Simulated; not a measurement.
## Single-point calculation, with input and output: GdAg$_{2}$

GdAg$_{2}$ (I4/mmm, 3 atoms in the cell), computed with DFT PBE+U, scalar-relativistic, plane waves, PAW, Ueff = 5 eV on Gd f, spin-polarised.

Figures and captions count atoms from 1; the log counts them from 0 in places.

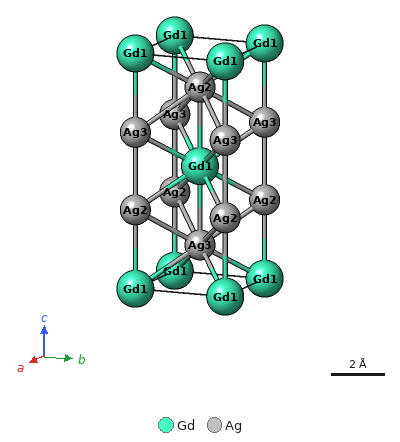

Fig. 1: The input geometry (ball-and-stick view of the cell 2 times as large as that of the calculation, set on its symmetry axes, seen slightly off an axis; atoms are numbered from 1 in the order of the input). An atom can appear more than once, as a periodic image. Near neighbours in the periodic cell (some may lie outside the picture): Gd has 10 Ag at 3.07 to 3.09 Å; Ag has 5 Ag at 3.04 to 3.09 Å and 5 Gd at 3.07 to 3.09 Å.

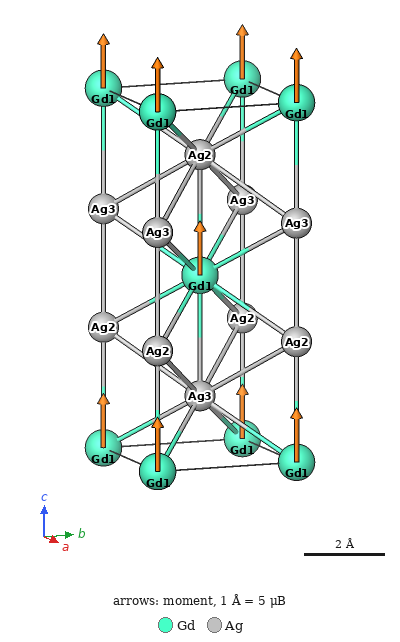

Fig. 2: Magnetic moments of the sites as orange arrows (ball-and-stick view of the cell 2 times as large as that of the calculation, set on its symmetry axes, seen slightly off an axis; atoms are numbered from 1 in the order of the input); small moments hardly show. The run is collinear, so the axis drawn is arbitrary. Site moments: Gd1 (7.09 μB). They are counted near the atoms and needn't add up to the moment of the cell.

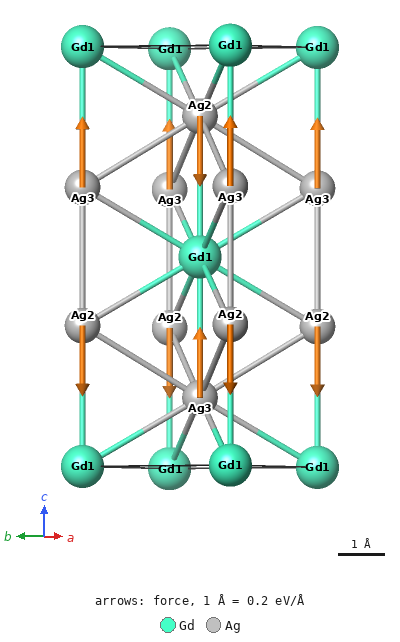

Fig. 3: Forces on the atoms as orange arrows (ball-and-stick view of the cell 2 times as large as that of the calculation, set on its symmetry axes, seen at an oblique angle; atoms are numbered from 1 in the order of the input). The largest act on Ag2, Ag3 (0.31 eV/Å). The geometry is not a stationary point of this energy.

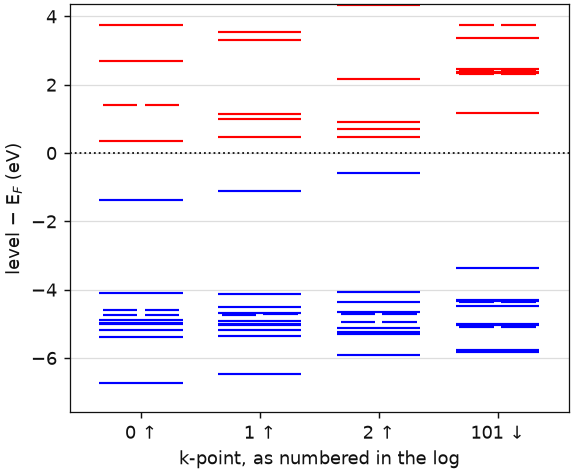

Fig. 4: Kohn–Sham levels near the Fermi level (dotted) at the few k-points that the log prints; levels within 0.02 eV of each other stand side by side. The system is metallic on the full mesh.

The input and output of the run follow.

**Input**
```yaml
crystal:
  lattice:
    - [-1.8844068326, 1.8844068326, 4.6121656501]
    - [1.8844068326, -1.8844068326, 4.6121656501]
    - [1.8844068326, 1.8844068326, -4.6121656501]
  atoms:
    - { symbol: Gd, position: [0.0, 0.0, 0.0], spin: 7.0 }
    - { symbol: Ag, position: [0.3353, 0.3353, 0.0] }
    - { symbol: Ag, position: [0.6647, 0.6647, 0.0] }
basis:
  ecutwfc: 420
  ecutrho_ratio: 4
kpoints:
  mp_grid: { grid: [10, 10, 10] }
hamiltonian:
  xc: pbe
  hubbard: { sites: [{ species: Gd, l: f, u_eff: 5.0 }] }
scf:
  occupations: { method: gaussian, width: 0.05 }
  lower_state_search: "off"
output:
  forces: true
  stress: true
  eigenvalues: true
  populations: true
  hubbard: { sites: [{ species: Gd, l: f }] }
magnetization:
  spin_polarized: true
checkpoint:
  read: start.run
  write: ck
  compress: false
  write_wavefunctions: false
  write_every: 100000
```

Launch command:
```bash
dft run input.yaml --threads 4 --pin off --max-ram 9216MiB --backend cpu --events-out ev --progress --plain --runs-dir out
```

**The program's output**
```
Gd: projections on atomic orbitals take those of the free atom [Kr 4d10] 4f7 5s2 5p6 5d1 6s2, of charge +0.00 (hamiltonian.pseudopotentials.projection_atoms); the dataset's partial waves leave at most 2.5e-4 of an orbital's norm unspanned inside its sphere
Ag: projections on atomic orbitals take those of the free atom [Ar 3d10] 4s2 4p6 4d10 5s1, of charge +0.00 (hamiltonian.pseudopotentials.projection_atoms); the dataset's partial waves leave at most 1.2e-5 of an orbital's norm unspanned inside its sphere
Engine: dft, aarch64-unknown-linux-gnu
Pseudopotentials: kind: paw
Pseudopotential: Gd, paw, valence charge 18, recommended cutoff 420 eV (normal), Gd.paw
Pseudopotential: Ag, paw, valence charge 19, recommended cutoff 420 eV (normal), Ag.paw
Functional definition: PBE
  parameter kappa = 0.804
  parameter beta = 0.06672455060314922
  exchange = pbe_x(kappa = kappa, mu = beta*pi^2/3)
  correlation = pbe_c(beta = beta)
Crystal: 3 atoms, lattice volume = 65.511 Å³
Basis set: ecut = 420 eV, 1267 PW (Γ), exchange–correlation on 72×72×72 points (8 copies of the dense FFT grid, shifted against one another)
Bands: 38, of which v1, the nominal top of the filled ones, is band 28 counted from 1 (27 counted from 0)
Symmetry: 16 space group operations
Space group: I4/mmm (ITA 139), of the structure as read, at distance tolerance 4.0e-5 Å
Magnetic group: BNS 139.531 (UNI 1191), of the structure as read, at distance tolerance 4.0e-5 Å
k-points: 102 of 1000
Non-local potential: Gd, projectors of the file, l = 0: 3, l = 1: 2, l = 2: 2, l = 3: 3
Non-local potential: Ag, projectors of the file, l = 0: 3, l = 1: 2, l = 2: 2, l = 3: 1
PAW form: soft (Blöchl's): semilocal exchange-correlation on the pseudo side does not see the compensation charge
PAW one-centre angular grid: Gd, 590 points (default); XC on 64 Gauss nodes
PAW one-centre angular grid: Ag, 590 points (default); XC on 64 Gauss nodes
Initial density: read from a saved state, or passed on in memory by an earlier SCF of this step, an earlier step, the calling program or the single point that the run made first
Stability of the state it starts from, as read at its close in the collinear treatment: not read negative (Ritz values of 1 − χ₀K, real part plus size of imaginary part, from 0.94 to 1.3, by its mixing steps under the symmetry group of the SCF that read it); its run was given moments
Starting moments: Σ|m| = 7 μB on 1 of 3 sites; this step starts from the density that it was given
Initial wavefunctions: pseudopotential atomic-orbital guess
Functional: x = pbe(κ = 0.804, μ = 0.2195149727645171), c = pbe(β = 0.06672455060314922)
iter 1 solved again at ethr=7.44e-7 eV; its pass at ethr=3.10e-3 eV (dr2=4.17e-4 eV) is discarded
SCF iter   1: F=—  HF=-24514.051939 eV  |F-HF|=—  |Δ(HF+E_count)|=         —  Δρ=9.43e-4 (↑9.43e-4 ↓7.51e-4)  dr2=4.59e-4  dr2_m=3.54e-4  M=7.203 μB ∫|m|=7.253 μB  β_m=0.30  ethr=7.44e-7  ⟨swp⟩=3.1  Hψ=44326  notcnv=0
preconditioner: auto → Kerker (q_TF=auto, 2.658 Å⁻¹)  [metal: Δε(μ)=0.013 eV  Ē_g=10.896 eV  σ=0.050 eV  W_gap=0.15  n_scr=22 (ndim 8)  ℏωp=28.3 eV  f_vac=0.000  D(μ)=1.47/eV (n_scr^D=10)]
spin=Collinear: Kerker preconditioning applied to the charge; magnetization (m = ρ↑ − ρ↓) channel mixes plain (no charge-response kernel on spin).
SCF iter   2: F=—  HF=-24514.052250 eV  |F-HF|=—  |Δ(HF+E_count)|=   3.11e-4  Δρ=7.20e-4 (↑7.20e-4 ↓5.75e-4)  dr2=3.25e-4  dr2_m=2.03e-4  M=7.209 μB ∫|m|=7.259 μB  β_m=0.65  ethr=7.44e-7  ⟨swp⟩=1.3  Hψ=7875  notcnv=0
SCF iter   3: F=—  HF=-24514.052779 eV  |F-HF|=—  |Δ(HF+E_count)|=   5.29e-4  Δρ=1.31e-4 (↑1.31e-4 ↓1.24e-4)  dr2=4.70e-5  dr2_m=5.17e-6  M=7.230 μB ∫|m|=7.282 μB  β_m=0.74  ethr=5.80e-7  ⟨swp⟩=2.0  Hψ=11748  notcnv=0
SCF iter   4: F=—  HF=-24514.052788 eV  |F-HF|=—  |Δ(HF+E_count)|=   9.40e-6  Δρ=6.09e-5 (↑6.09e-5 ↓5.38e-5)  dr2=8.90e-6  dr2_m=9.53e-7  M=7.235 μB ∫|m|=7.288 μB  β_m=0.79  ethr=8.40e-8  ⟨swp⟩=2.1  Hψ=11322  notcnv=0
SCF iter   5: F=—  HF=-24514.052787 eV  |F-HF|=—  |Δ(HF+E_count)|=   1.52e-6  Δρ=2.13e-5 (↑1.84e-5 ↓2.13e-5)  dr2=8.65e-7  dr2_m=1.23e-7  M=7.237 μB ∫|m|=7.290 μB  β_m=0.77  ethr=1.59e-8  ⟨swp⟩=2.0  Hψ=11313  notcnv=0
SCF iter   6: F=—  HF=-24514.052787 eV  |F-HF|=—  |Δ(HF+E_count)|=   2.09e-7  Δρ=1.15e-5 (↑1.15e-5 ↓1.05e-5)  dr2=1.61e-7  dr2_m=4.27e-8  M=7.236 μB ∫|m|=7.290 μB  β_m=0.88  ethr=1.54e-9  ⟨swp⟩=2.1  Hψ=11524  notcnv=0
SCF iter   7: F=-24514.052787 eV  HF=-24514.052787 eV  |F-HF|=4.95e-10  |Δ(HF+E_count)|=   2.06e-7  Δρ=4.23e-6 (↑2.60e-6 ↓4.23e-6)  dr2=2.08e-8  dr2_m=3.84e-9  M=7.236 μB ∫|m|=7.289 μB  ethr=1.79e-10  ⟨swp⟩=5.1  Hψ=29886  notcnv=0
SCF 1 converged in 7 iterations: F = -24514.052787 eV  dr2 = 2.08e-8
  greatest PAW one-centre occupation: 1.001 electrons in one spin orbital (limit 2), on the Ag atom at site 2 (counted from 0), in its partial waves of l = 0
SCF converged after 7 iterations
Magnetization: 7.2360 μB (31.6180 up, 24.3820 down)
Absolute magnetization: 7.2902 μB (∫|ρ↑−ρ↓|, with the PAW one-centre terms)
Spin contamination: 0.0117 ħ² per cell (⟨S²⟩ above its minimum at these occupations)
Per-site moments (μB) at R_I (Å): [(7.091981278473639, 1.2653796896358236), (-0.005268369255317166, 1.2533790762429253), (-0.005268369255318155, 1.2533790762429253)]
Free energy (F): -24514.052787 eV
Harris-Foulkes:  -24514.052787 eV  (|F-HF|=4.95e-10)
Internal energy: -24514.050458 eV  (E = F + TS)
E sigma→0 (E₀):  -24514.051623 eV
Entropy (-TS):   -0.002329 eV (-0.776 meV/atom)
Fermi energy:    15.451699 eV
--- Per-component energies (eV) ---
  E_band       = -558.908926
  E_kinetic    = 1459.648493
  E_local      = -6792.805817  (includes V_loc(G=0)·N_el)
  E_nonlocal   = 441.441608
  E_hartree    = 2998.484108
  E_xc         = -605.363812
  E_vxc        = -725.732233  (∫ρ·V_xc dr)
  E_hubbard    = 0.055249  (on-site DFT+U / exact-exchange correction)
  E_vhub       = -17.432978  (the Hubbard potential's part of the band-sum identity)
  E_paw        = -14248.962435  (= ΣΔE_a)
  E_vpaw       = -921.004727  (= ΣTr[D̂ρ^β])
  E_aug_tail   = 0.000611  (compensation charges beyond the density's cutoff)
  E_ewald      = -7766.548462
  E_smearing   = -0.002329  (= −TS)
  E_closure    = 0.000000  (closes the sum)
  Σ components = -24514.052787   (vs F -24514.052787, Δ=0.00e0)
--- Forces (eV/Å), atoms counted from 1 ---
  atom   1  Gd    -0.00000000     0.00000000     0.00000000
  atom   2  Ag    -0.00000000     0.00000000    -0.31195286
  atom   3  Ag    -0.00000000     0.00000000     0.31195286
  max |Σ_I F_I| component: 1.11e-16 eV/Å
--- Stress (GPa, compression-positive) ---
        2.326228       0.000000      -0.000000
        0.000000       2.326228       0.000000
        0.000000       0.000000       1.956980
  P = ⅓ Tr σ = 2.2031 GPa (22.031 kbar)
--- Band table (eV; the first three rows and the last of 204) ---
  k-point 0 ↑: bands = ["-76.9892", "-76.9842", "-40.4742", "-40.4476", "-40.4476", "-40.4368", "-40.4264", "-40.4264", "-30.2370", "-7.6226", "-7.4962", "-7.4962", "7.5032", "7.5385", "7.5385", "7.5401", "7.5563", "7.5834", "7.5834", "8.7070", "10.0573", "10.2775", "10.4459", "10.4806", "10.5720", "10.7188", "10.7188", "10.8419", "10.8419", "11.3506", "14.0856", "15.7994", "16.8488", "16.8488", "18.1572", "19.1976", "23.0679", "24.1725"]
  k-point 1 ↑: bands = ["-76.9890", "-76.9843", "-40.4740", "-40.4481", "-40.4479", "-40.4350", "-40.4286", "-40.4264", "-30.2348", "-7.6174", "-7.5203", "-7.5176", "7.5131", "7.5389", "7.5412", "7.5418", "7.5557", "7.5743", "7.5808", "8.9767", "10.0952", "10.2785", "10.4162", "10.4609", "10.5225", "10.7214", "10.7263", "10.7565", "10.9426", "11.3192", "14.3452", "15.9286", "16.4509", "16.5938", "18.7521", "19.0086", "22.9772", "22.9940"]
  k-point 2 ↑: bands = ["-76.9885", "-76.9848", "-40.4734", "-40.4494", "-40.4475", "-40.4345", "-40.4311", "-40.4262", "-30.2289", "-7.6049", "-7.5798", "-7.5733", "7.5372", "7.5404", "7.5473", "7.5474", "7.5546", "7.5568", "7.5750", "9.5495", "10.1452", "10.2085", "10.3427", "10.4954", "10.5112", "10.7373", "10.7378", "10.8036", "11.0831", "11.3731", "14.8611", "15.9221", "16.1642", "16.3578", "17.6150", "19.7869", "22.0971", "22.9307"]
  k-point 101 ↓: bands = ["-76.9969", "-76.9943", "-40.4730", "-40.4635", "-40.4576", "-40.4576", "-40.4325", "-40.4325", "-27.1161", "-5.3890", "-5.1924", "-5.1924", "9.6279", "9.6976", "10.3657", "10.3657", "10.4197", "10.4487", "10.9599", "11.0887", "11.0887", "11.1305", "11.1597", "12.0931", "16.6112", "17.7599", "17.7599", "17.7861", "17.8190", "17.8691", "17.8691", "17.9188", "18.8248", "19.2076", "19.2076", "20.2340", "20.5038", "20.5038"]
Occupation matrices written to [file]
--- Löwdin populations: 3 sites ---
  site symbol       q [e]    m [muB]
     0     Gd     18.2694     7.2633
     1     Ag     18.7094    -0.0242
     2     Ag     18.7094    -0.0242
  spilling = 0.005568 (of n_electrons = 56.000000)
--- Occupation matrices: 1 shell (run DFT+U table (all-electron-ortho-atomic); ε = 9.48e-5) ---
  Gd0 f_4F: site group D4h (4/mmm)
  Gd0 f_4F up     Tr n = 6.9976  λ = 0.999 0.999 1.000 1.000 1.000 1.000 1.000  [2× z3 0.50 A2u(0.50) | 2× x(x2-3y2) 0.38 Eu(1.00) | 3× z(x2-y2) 0.33 Eu(0.67)]
  Gd0 f_4F dn     Tr n = 0.0198  λ = 0.002 0.002 0.002 0.003 0.003 0.004 0.004  [2× xz2 0.28 Eu(1.00) | z(x2-y2) 1.00 B2u(1.00) | z3 1.00 A2u(1.00) | xyz 1.00 B1u(1.00) | 2× x(x2-3y2) 0.28 Eu(1.00)]
  Tr n, λ and their labels are of the run-group-symmetrised matrices; stabiliser: 16 of 32 elements of G0×{1,Θ} (closed), max defect 2.7e-15 at τ = 2.0e-5
```

**File populations.tsv**
```
# site	symbol	l	j	q_up	q_dn
# orbitals = lowdin
# n_electrons = 56.000000
# spilling = 0.005568
# projection_atom_Gd: [Kr 4d10] 4f7 5s2 5p6 5d1 6s2
# projection_atom_Ag: [Ar 3d10] 4s2 4p6 4d10 5s1
0	Gd	0_5S	-	0.986858	0.989261
0	Gd	0_6S	-	0.416324	0.387123
0	Gd	1_5P	-	2.994801	2.990165
0	Gd	2_5D	-	1.370234	1.113139
0	Gd	3_4F	-	6.998151	0.023372
1	Ag	0_4S	-	0.991089	0.990772
1	Ag	0_5S	-	0.490627	0.507353
1	Ag	1_4P	-	2.995529	2.994758
1	Ag	2_4D	-	4.865361	4.873897
2	Ag	0_4S	-	0.991089	0.990772
2	Ag	0_5S	-	0.490627	0.507353
2	Ag	1_4P	-	2.995529	2.994758
2	Ag	2_4D	-	4.865361	4.873897
```

**Key numbers**

| quantity | value |
| --- | --- |
| outcome | converged |
| space group (tolerance 0.01 Å) | I4/mmm (139) |
| electrons treated | 56 |
| free energy | −24514.0528 eV |
| Fermi energy | 15.452 eV |
| gap on the k-point mesh | none (metallic) |
| net moment of the cell | 7.24 μB |
| integrated absolute moment | 7.29 μB |
| pressure | 2.20 GPa |
| largest force (length of the vector) | 0.312 eV/Å |
| hardware | 4 threads of Arm Neoverse V2, 112 GiB of memory available, shared host |
| wall time | 7.8 s (CPU time 28 s) |
| peak memory | 0.81 GiB |

DFT+U on an f shell has many self-consistent states, and spin–orbit coupling is left out here.
